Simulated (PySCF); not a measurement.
# CsI: basis, grid and Hamiltonian

The method stays; parts of the set-up, such as the basis or the Hamiltonian, are changed.

The runs use PySCF 2.14.0; each script names its method and basis.

4 further runs of the same task are left out: 1 for a known fault of the program, 3 that didn't finish.

## Step 1: Starting geometry

CsI: 2 atoms, charge 0, spin multiplicity 1.

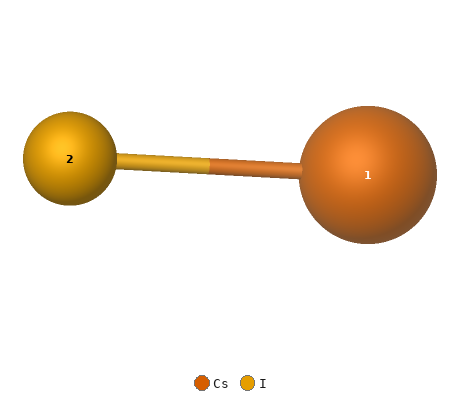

The starting geometry (caesium orange, iodine amber); atoms are numbered from 1 in the order of the file.

## Step 2: The run that the others are compared with

Input file input.py:

```python
from pyscf import gto, scf, mp

mol = gto.M(
    atom='Cs 0 0 0; I 0 0 3.759',
    basis='def2-svpd',
    ecp={'Cs': 'def2-svpd', 'I': 'def2-svpd'},
    charge=0,
    spin=0,
    verbose=4,
)
mf = scf.UHF(mol)
mf.kernel()
mp.MP2(mf, frozen=4).kernel()
mf.dip_moment()
print('orbital energies (hartree):', [e[max(0, n-3):n+3].round(4) for e, n in zip(mf.mo_energy, mol.nelec)])
```

Launch:

```bash
OMP_NUM_THREADS=1 python input.py
```

Its log is not repeated here.

In short: E(SCF) = -316.606814 Eh, 11 cycles, E(MP2) − E(SCF) = -0.16564 Eh, μ = 14.81 D (of the SCF density).

The bond length is a typed value, not an optimised one.

## Step 3: Def2-svp

Run 1 changes basis set: def2-svpd → def2-svp.

Edit input.py of step 2 so:

```diff
@@ -4,4 +4,4 @@
     atom='Cs 0 0 0; I 0 0 3.759',
-    basis='def2-svpd',
-    ecp={'Cs': 'def2-svpd', 'I': 'def2-svpd'},
+    basis='def2-svp',
+    ecp={'Cs': 'def2-svp', 'I': 'def2-svp'},
     charge=0,
```

Launch:

```bash
OMP_NUM_THREADS=1 python input.py
```

The program printed:

```text
PySCF version 2.14.0

[INPUT] verbose = 4
[INPUT] num. atoms = 2
[INPUT] num. electrons = 34
[INPUT] charge = 0
[INPUT] spin (= nelec alpha-beta = 2S) = 0
[INPUT] symmetry False subgroup None
[INPUT] Mole.unit = angstrom
[INPUT] Symbol           X                Y                Z      unit          X                Y                Z       unit  Magmom
[INPUT]  1 Cs     0.000000000000   0.000000000000   0.000000000000 AA    0.000000000000   0.000000000000   0.000000000000 Bohr   0.0
[INPUT]  2 I      0.000000000000   0.000000000000   3.759000000000 AA    0.000000000000   0.000000000000   7.103480502240 Bohr   0.0

nuclear repulsion = 31.6746135826018
number of shells = 20
number of NR pGTOs = 96
number of NR cGTOs = 50
basis = def2-svp
ecp = {'Cs': 'def2-svp', 'I': 'def2-svp'}

******** <class 'pyscf.scf.uhf.UHF'> ********
method = UHF
initial guess = minao
damping factor = 0
level_shift factor = 0
DIIS = <class 'pyscf.scf.diis.CDIIS'>
diis_start_cycle = 1
diis_space = 8
diis_damp = 0
SCF conv_tol = 1e-09
SCF conv_tol_grad = None
SCF max_cycles = 50
direct_scf = True
direct_scf_tol = 1e-13
number electrons alpha = 17  beta = 17
Set gradient conv threshold to 3.16228e-05
init E= -280.943166832224
[... the frontier-level lines of each cycle are left out ...]
cycle= 1 E= -315.604847860111  delta_E= -34.7  |g|= 1.53  |ddm|= 5.34
cycle= 2 E= -312.113975796374  delta_E= 3.49  |g|=  1.5  |ddm|= 4.38
cycle= 3 E= -316.379788952154  delta_E= -4.27  |g|= 0.493  |ddm|= 3.37
cycle= 4 E= -316.585077745748  delta_E= -0.205  |g|= 0.118  |ddm|= 0.954
cycle= 5 E= -316.602641433065  delta_E= -0.0176  |g|= 0.0175  |ddm|= 0.348
cycle= 6 E= -316.602966712723  delta_E= -0.000325  |g|= 0.00329  |ddm|= 0.0563
cycle= 7 E= -316.602989331754  delta_E= -2.26e-05  |g|= 0.000787  |ddm|= 0.0133
cycle= 8 E= -316.602991107521  delta_E= -1.78e-06  |g|= 0.000213  |ddm|= 0.00381
cycle= 9 E= -316.602991245668  delta_E= -1.38e-07  |g|= 5.75e-05  |ddm|= 0.000939
cycle= 10 E= -316.602991258634  delta_E= -1.3e-08  |g|= 9.22e-06  |ddm|= 0.000332
cycle= 11 E= -316.602991258954  delta_E= -3.2e-10  |g|= 2.29e-06  |ddm|= 5.7e-05
Extra cycle  E= -316.602991258967  delta_E= -1.3e-11  |g|= 1.23e-06  |ddm|= 9.39e-06
converged SCF energy = -316.602991258967  <S^2> = 5.324452e-11  2S+1 = 1

******** <class 'pyscf.mp.ump2.UMP2'> ********
nocc = (np.int64(13), np.int64(13)), nmo = (46, 46)
frozen orbitals 4
E(UMP2) = -316.75705116005  E_corr = -0.15405990108283
E(SCS-UMP2) = -316.746980103575  E_corr = -0.143988844608428
E_corr(same-spin) = -0.0471727346434243
E_corr(oppo-spin) = -0.106887166439405
Dipole moment(X, Y, Z, Debye): -0.00000,  0.00000, -14.62767
orbital energies (hartree): [array([-0.2697, -0.2605, -0.2605, -0.0176,  0.0167,  0.0167]), array([-0.2697, -0.2605, -0.2605, -0.0176,  0.0167,  0.0167])]
```

Run time: 1.3 s. Hardware: 1 thread of Arm Neoverse V1, shared host.

Outcome: E(SCF) = -316.602991 Eh, 11 cycles, E(MP2) − E(SCF) = -0.15406 Eh, μ = 14.63 D (of the SCF density).

## Step 4: Crenbl

Run 2 changes basis set: def2-svpd → crenbl; frozen orbitals: 4 → none. The core potential changes with it: totals don't compare.

Input file input.py:

```python
from pyscf import gto, scf, mp

mol = gto.M(
    atom='Cs 0 0 0; I 0 0 3.759',
    basis='crenbl',
    ecp={'Cs': 'crenbl', 'I': 'crenbl'},
    charge=0,
    spin=0,
    verbose=4,
)
mf = scf.UHF(mol)
mf.kernel()
mp.MP2(mf).kernel()
mf.dip_moment()
print('orbital energies (hartree):', [e[max(0, n-3):n+3].round(4) for e, n in zip(mf.mo_energy, mol.nelec)])
```

Launch:

```bash
OMP_NUM_THREADS=1 python input.py
```

The program printed:

```text
PySCF version 2.14.0

[INPUT] verbose = 4
[INPUT] num. atoms = 2
[INPUT] num. electrons = 26
[INPUT] charge = 0
[INPUT] spin (= nelec alpha-beta = 2S) = 0
[INPUT] symmetry False subgroup None
[INPUT] Mole.unit = angstrom
[INPUT] Symbol           X                Y                Z      unit          X                Y                Z       unit  Magmom
[INPUT]  1 Cs     0.000000000000   0.000000000000   0.000000000000 AA    0.000000000000   0.000000000000   0.000000000000 Bohr   0.0
[INPUT]  2 I      0.000000000000   0.000000000000   3.759000000000 AA    0.000000000000   0.000000000000   7.103480502240 Bohr   0.0

nuclear repulsion = 21.5387372361692
number of shells = 24
number of NR pGTOs = 72
number of NR cGTOs = 72
basis = crenbl
ecp = {'Cs': 'crenbl', 'I': 'crenbl'}

******** <class 'pyscf.scf.uhf.UHF'> ********
method = UHF
initial guess = minao
damping factor = 0
level_shift factor = 0
DIIS = <class 'pyscf.scf.diis.CDIIS'>
diis_start_cycle = 1
diis_space = 8
diis_damp = 0
SCF conv_tol = 1e-09
SCF conv_tol_grad = None
SCF max_cycles = 50
direct_scf = True
direct_scf_tol = 1e-13
number electrons alpha = 13  beta = 13
Set gradient conv threshold to 3.16228e-05
init E= -113.218387251793
[... the frontier-level lines of each cycle are left out ...]
cycle= 1 E= -128.875679936763  delta_E= -15.7  |g|= 1.32  |ddm|= 17.8
cycle= 2 E= -129.315414308714  delta_E= -0.44  |g|= 0.536  |ddm|= 9.91
cycle= 3 E= -129.398882591922  delta_E= -0.0835  |g|= 0.0239  |ddm|= 2.59
cycle= 4 E= -129.399405841401  delta_E= -0.000523  |g|= 0.00452  |ddm|= 0.203
cycle= 5 E= -129.399441160258  delta_E= -3.53e-05  |g|= 0.00141  |ddm|= 0.0192
cycle= 6 E= -129.399444728194  delta_E= -3.57e-06  |g|= 0.000317  |ddm|= 0.00994
cycle= 7 E= -129.399444947963  delta_E= -2.2e-07  |g|= 0.000122  |ddm|= 0.00296
cycle= 8 E= -129.399444990353  delta_E= -4.24e-08  |g|= 5.36e-05  |ddm|= 0.00127
cycle= 9 E= -129.399445000482  delta_E= -1.01e-08  |g|= 1.54e-05  |ddm|= 0.000923
cycle= 10 E= -129.399445001231  delta_E= -7.5e-10  |g|= 3.68e-06  |ddm|= 0.000257
Extra cycle  E= -129.399445001258  delta_E= -2.64e-11  |g|= 1.79e-06  |ddm|= 2.37e-05
converged SCF energy = -129.399445001258  <S^2> = 8.5004004e-11  2S+1 = 1

******** <class 'pyscf.mp.ump2.UMP2'> ********
nocc = (np.int64(13), np.int64(13)), nmo = (72, 72)
E(UMP2) = -129.749638550068  E_corr = -0.350193548810592
E(SCS-UMP2) = -129.726868560239  E_corr = -0.327423558981658
E_corr(same-spin) = -0.107086961066599
E_corr(oppo-spin) = -0.243106587743993
Dipole moment(X, Y, Z, Debye): -0.00000,  0.00000, -14.72865
orbital energies (hartree): [array([-0.2721, -0.263 , -0.263 , -0.0166,  0.0097,  0.0097]), array([-0.2721, -0.263 , -0.263 , -0.0166,  0.0097,  0.0097])]
```

It took 2 s on 1 thread of Arm Neoverse V1, shared host.

Outcome: E(SCF) = -129.399445 Eh, 10 cycles, E(MP2) − E(SCF) = -0.35019 Eh, μ = 14.73 D (of the SCF density).

## Step 5: Cartesian functions on

Run 3 changes Cartesian functions: off → on.

Edit input.py of step 2 so:

```diff
@@ -8,2 +8,3 @@
     spin=0,
+    cart=True,
     verbose=4,
```

Launch:

```bash
OMP_NUM_THREADS=1 python input.py
```

The program printed:

```text
PySCF version 2.14.0

[INPUT] verbose = 4
[INPUT] num. atoms = 2
[INPUT] num. electrons = 34
[INPUT] charge = 0
[INPUT] spin (= nelec alpha-beta = 2S) = 0
[INPUT] symmetry False subgroup None
[INPUT] Mole.unit = angstrom
[INPUT] Cartesian GTO integrals (6d 10f)
[INPUT] Symbol           X                Y                Z      unit          X                Y                Z       unit  Magmom
[INPUT]  1 Cs     0.000000000000   0.000000000000   0.000000000000 AA    0.000000000000   0.000000000000   0.000000000000 Bohr   0.0
[INPUT]  2 I      0.000000000000   0.000000000000   3.759000000000 AA    0.000000000000   0.000000000000   7.103480502240 Bohr   0.0

nuclear repulsion = 31.6746135826018
number of shells = 24
number of NR pGTOs = 117
number of NR cGTOs = 67
basis = def2-svpd
ecp = {'Cs': 'def2-svpd', 'I': 'def2-svpd'}

******** <class 'pyscf.scf.uhf.UHF'> ********
method = UHF
initial guess = minao
damping factor = 0
level_shift factor = 0
DIIS = <class 'pyscf.scf.diis.CDIIS'>
diis_start_cycle = 1
diis_space = 8
diis_damp = 0
SCF conv_tol = 1e-09
SCF conv_tol_grad = None
SCF max_cycles = 50
direct_scf = True
direct_scf_tol = 1e-13
number electrons alpha = 17  beta = 17
Set gradient conv threshold to 3.16228e-05
init E= -279.362749051693
[... the frontier-level lines of each cycle are left out ...]
cycle= 1 E= -315.541403643992  delta_E= -36.2  |g|= 1.73  |ddm|= 12.6
cycle= 2 E= -311.624962518012  delta_E= 3.92  |g|= 1.35  |ddm|= 4.21
cycle= 3 E= -316.253240171032  delta_E= -4.63  |g|= 0.648  |ddm|= 3.36
cycle= 4 E= -316.545218584715  delta_E= -0.292  |g|= 0.235  |ddm|=    1
cycle= 5 E= -316.606202879413  delta_E= -0.061  |g|= 0.0261  |ddm|= 0.601
cycle= 6 E= -316.606895578103  delta_E= -0.000693  |g|= 0.00518  |ddm|= 0.0946
cycle= 7 E= -316.606947312839  delta_E= -5.17e-05  |g|= 0.00117  |ddm|= 0.0219
cycle= 8 E= -316.606950066457  delta_E= -2.75e-06  |g|= 0.000351  |ddm|= 0.00634
cycle= 9 E= -316.606950358843  delta_E= -2.92e-07  |g|= 7.66e-05  |ddm|= 0.00266
cycle= 10 E= -316.606950383044  delta_E= -2.42e-08  |g|= 1.8e-05  |ddm|= 0.000942
cycle= 11 E= -316.606950384352  delta_E= -1.31e-09  |g|= 2.52e-06  |ddm|= 0.000243
cycle= 12 E= -316.606950384372  delta_E= -2.04e-11  |g|= 5.57e-07  |ddm|= 1.14e-05
Extra cycle  E= -316.606950384372  delta_E= -5.68e-14  |g|= 2.59e-07  |ddm|= 1.98e-06
converged SCF energy = -316.606950384372  <S^2> = 7.8159701e-13  2S+1 = 1

******** <class 'pyscf.mp.ump2.UMP2'> ********
nocc = (np.int64(13), np.int64(13)), nmo = (63, 63)
frozen orbitals 4
E(UMP2) = -316.776321386179  E_corr = -0.169371001806892
E(SCS-UMP2) = -316.765225584629  E_corr = -0.158275200256682
E_corr(same-spin) = -0.0518884637441405
E_corr(oppo-spin) = -0.117482538062752
Dipole moment(X, Y, Z, Debye):  0.00000, -0.00000, -14.79426
orbital energies (hartree): [array([-0.2753, -0.2656, -0.2656, -0.0187,  0.0038,  0.0038]), array([-0.2753, -0.2656, -0.2656, -0.0187,  0.0038,  0.0038])]
```

Run time: 1.9 s. Hardware: 1 thread of Arm Neoverse V1, shared host.

This run: E(SCF) = -316.606950 Eh (-0.0037 eV from the base), 12 cycles, E(MP2) − E(SCF) = -0.16937 Eh, μ = 14.79 D (of the SCF density).

## Step 6: Sbkjc

Run 4 changes basis set: def2-svpd → sbkjc; frozen orbitals: 4 → none. The core potential changes with it: totals don't compare.

Input file input.py:

```python
from pyscf import gto, scf, mp

mol = gto.M(
    atom='Cs 0 0 0; I 0 0 3.759',
    basis='sbkjc',
    ecp={'Cs': 'sbkjc', 'I': 'sbkjc'},
    charge=0,
    spin=0,
    verbose=4,
)
mf = scf.UHF(mol)
mf.kernel()
mp.MP2(mf).kernel()
mf.dip_moment()
print('orbital energies (hartree):', [e[max(0, n-3):n+3].round(4) for e, n in zip(mf.mo_energy, mol.nelec)])
```

Launch:

```bash
OMP_NUM_THREADS=1 python input.py
```

The program printed:

```text
PySCF version 2.14.0

[INPUT] verbose = 4
[INPUT] num. atoms = 2
[INPUT] num. electrons = 8
[INPUT] charge = 0
[INPUT] spin (= nelec alpha-beta = 2S) = 0
[INPUT] symmetry False subgroup None
[INPUT] Mole.unit = angstrom
[INPUT] Symbol           X                Y                Z      unit          X                Y                Z       unit  Magmom
[INPUT]  1 Cs     0.000000000000   0.000000000000   0.000000000000 AA    0.000000000000   0.000000000000   0.000000000000 Bohr   0.0
[INPUT]  2 I      0.000000000000   0.000000000000   3.759000000000 AA    0.000000000000   0.000000000000   7.103480502240 Bohr   0.0

nuclear repulsion = 0.985432422569833
number of shells = 8
number of NR pGTOs = 36
number of NR cGTOs = 16
basis = sbkjc
ecp = {'Cs': 'sbkjc', 'I': 'sbkjc'}

******** <class 'pyscf.scf.uhf.UHF'> ********
method = UHF
initial guess = minao
damping factor = 0
level_shift factor = 0
DIIS = <class 'pyscf.scf.diis.CDIIS'>
diis_start_cycle = 1
diis_space = 8
diis_damp = 0
SCF conv_tol = 1e-09
SCF conv_tol_grad = None
SCF max_cycles = 50
direct_scf = True
direct_scf_tol = 1e-13
number electrons alpha = 4  beta = 4
Set gradient conv threshold to 3.16228e-05
init E= -10.9713410260222
[... the frontier-level lines of each cycle are left out ...]
cycle= 1 E= -11.4126958400672  delta_E= -0.441  |g|= 0.121  |ddm|= 1.35
cycle= 2 E= -11.4300610725217  delta_E= -0.0174  |g|= 0.0162  |ddm|= 0.349
cycle= 3 E= -11.4303264685204  delta_E= -0.000265  |g|= 0.00147  |ddm|= 0.04
cycle= 4 E= -11.4303371073785  delta_E= -1.06e-05  |g|= 0.000282  |ddm|= 0.00985
cycle= 5 E= -11.4303375281008  delta_E= -4.21e-07  |g|= 5.21e-05  |ddm|= 0.00193
cycle= 6 E= -11.4303375389363  delta_E= -1.08e-08  |g|= 1.1e-05  |ddm|= 0.00034
cycle= 7 E= -11.4303375393602  delta_E= -4.24e-10  |g|= 1.83e-06  |ddm|= 7.04e-05
Extra cycle  E= -11.430337539368  delta_E= -7.84e-12  |g|= 4.51e-07  |ddm|= 6.69e-06
converged SCF energy = -11.430337539368  <S^2> = 0  2S+1 = 1

******** <class 'pyscf.mp.ump2.UMP2'> ********
nocc = (np.int64(4), np.int64(4)), nmo = (16, 16)
E(UMP2) = -11.4461001533893  E_corr = -0.0157626140213098
E(SCS-UMP2) = -11.4462523255841  E_corr = -0.0159147862160893
E_corr(same-spin) = -0.00346194301094131
E_corr(oppo-spin) = -0.0123006710103685
Dipole moment(X, Y, Z, Debye):  0.00000, -0.00000, -17.19671
orbital energies (hartree): [array([-0.26  , -0.2527, -0.2527, -0.0235,  0.0093,  0.0093]), array([-0.26  , -0.2527, -0.2527, -0.0235,  0.0093,  0.0093])]
```

Run time: 0.93 s. Hardware: 1 thread of Arm Neoverse V1, shared host.

Result: E(SCF) = -11.430338 Eh, 7 cycles, E(MP2) − E(SCF) = -0.01576 Eh, μ = 17.20 D (of the SCF density).

## Step 7: All runs together

```tsv
run	E(SCF) (hartree)	from base (eV)	cycles	gap (eV)	SCF dipole (D)	functions	after the SCF
base	-316.606814	0	11	6.72	14.81	62	MP2 correlation -4.507 eV, core frozen
def2-svp	-316.602991	+0.1040	11	6.61	14.63	50	MP2 correlation -4.192 eV, core frozen
crenbl	-129.399445	not comparable	10	6.70	14.73	72	MP2 correlation -9.529 eV
Cartesian functions on	-316.606950	-0.0037	12	6.72	14.79	67	MP2 correlation -4.609 eV, core frozen
sbkjc	-11.430338	not comparable	7	6.24	17.20	16	MP2 correlation -0.429 eV
```

Wall time on 1 thread of Arm Neoverse V1, shared host, start-up included: base 1.7 s; def2-svp 1.3 s; crenbl 2 s; Cartesian functions on 1.9 s; sbkjc 0.93 s.

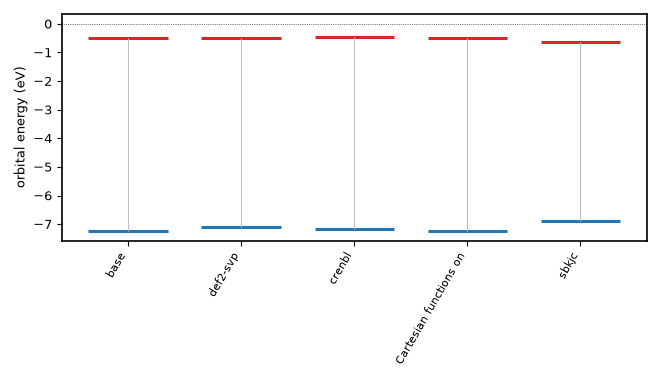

Highest filled (blue) and lowest empty (red) level of each run.

In words: The largest comparable shift of the SCF energy, +0.104 eV, comes with the run “def2-svp”. def2-svp (50 functions) gives an energy 0.10 eV higher than def2-svpd (62).
